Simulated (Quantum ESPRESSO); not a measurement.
# Band gap under strain: honeycomb ZnO monolayer

Runs of a honeycomb ZnO monolayer, by PBE in Quantum ESPRESSO; each point is a run of its own.

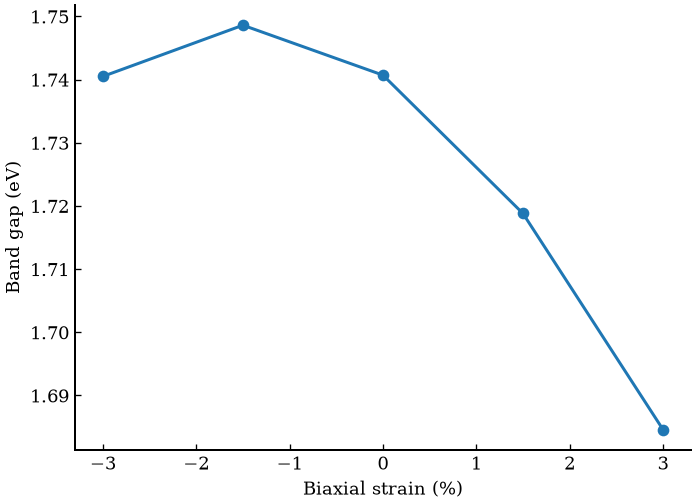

The gap is 1.74 eV in the starting cell, from which the strain counts, 1.74 eV at −3 % and 1.68 eV at +3 %. It is widest at -1.5 %. The gaps are taken between the mesh's k-points, so a finer mesh can make them a little smaller.

| Biaxial strain (%) | Band gap (eV) |
| --- | --- |
| −3 | 1.74 |
| −1.5 | 1.75 |
| 0 | 1.74 |
| 1.5 | 1.72 |
| 3 | 1.68 |

Unless a measurement is named, the values are calculated.

Run time: 4.4 min on 2 MPI ranks of Intel Xeon Platinum 8488C (Sapphire Rapids), shared host (Quantum ESPRESSO, whole script of 5 runs, PBE, ZnO, k-mesh 12×12×1, cutoff 76 Ry).

[This study's Quantum ESPRESSO runs used version 7.5.]
